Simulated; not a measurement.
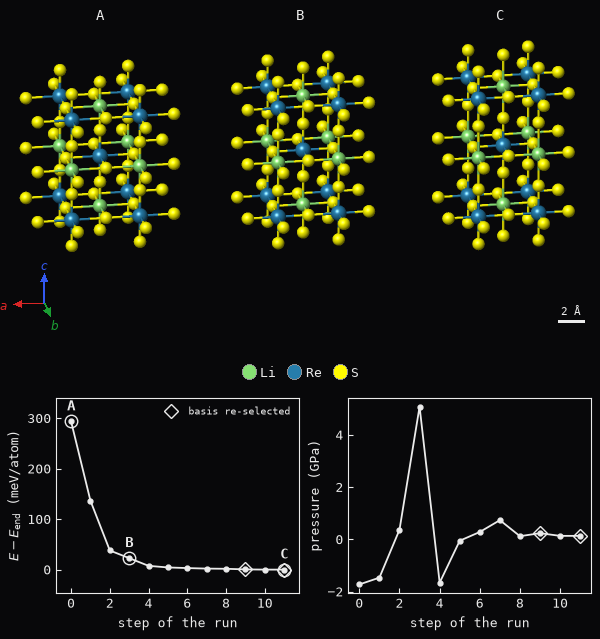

Frames of a relaxation of crystalline LiReS4 (a generated structure, set up in I4/mmm) (coarse preliminary run), marked on the history of the run. A ball-and-stick model of the conventional cell (2 times the calculation's cell), seen from a free direction. Lengths and directions refer to the drawn axes.

Computed with DFT PBE, scalar-relativistic, plane waves, PAW. (plane-wave cutoff 420 eV; k-point mesh 4 × 4 × 4; occupations gaussian; smearing width 0.1 eV; collinear spin; cell and atoms relaxed; force threshold 0.04 eV/Å; at most 70 steps)

Describe the path.

After 9 accepted moves (11 points after the start) the energy has fallen by 294 meV per atom. Largest force component: 1.3 eV/Å at the start, 0.014 eV/Å at the end. Pressure: −1.72 GPa at the start and 0.13 GPa at the end. The SCF was repeated twice at an unchanged geometry on a basis and grid sized afresh for the cell, which shifted the energy by 1.2 meV per atom at most. The largest moves relative to the cell, 0.27 Å, are those of S atoms. Re and Li stay in place. The drawn cell changes as follows: a = b 5.406 → 4.764 Å (−11.9 %), c 8.346 → 9.841 Å (+17.9 %); the volume changes by −8.4 %. Near-neighbour distances that change, for instance: Li–S 2.009 → 2.639 Å, Li–S 2.703 → 2.382 Å, Re–S 2.703 → 2.382 Å, Re–S 2.164 → 2.281 Å. The space group stays I4/mmm (No. 139). The program noted that the starting moments weren't kept. The run may lie on a higher electronic state than the lowest, so the end point isn't shown to be the ground-state structure. Energy changes below include the shifts from bases selected anew. From step 0 to 3: S atoms move most (0.16 Å), volume −14.1 %, energy −271 meV per atom. From step 3 to 11: S atoms move most (0.10 Å), volume +6.6 %, energy −22.8 meV per atom.

```
step  E − E(0), meV/atom  largest force component, eV/Å  pressure, GPa  volume, Å³/atom                      note
   0                0.00                         1.2977          -1.72           20.323                          
   1             -157.27                         0.6710          -1.46           18.862                          
   2             -255.77                         0.9925           0.37           17.664                          
   3             -270.91                         0.7743           5.08           17.457                          
   4             -286.21                         0.1298          -1.66           18.884                          
   5             -289.36                         0.0897          -0.05           18.555                          
   6             -290.60                         0.0780           0.28           18.450                          
   7             -291.65                         0.0680           0.74           18.378                          
   8             -292.03                         0.0035           0.12           18.486                          
   9             -293.23                         0.0078           0.24           18.486  same geometry, new basis
  10             -293.65                         0.0136           0.13           18.614                          
  11             -293.68                         0.0136           0.13           18.614  same geometry, new basis
```

The PBE cell relaxation behind this (6 atoms in its input) took 4.4 min of wall time on one thread of AMD EPYC (Zen 3), with a peak memory of 0.48 GiB. The command was `dft run input.yaml --threads 1 --pin off --max-ram 2560MiB --backend cpu --events-out ev --progress --plain --runs-dir out`. The host was shared, and the program was a development build.
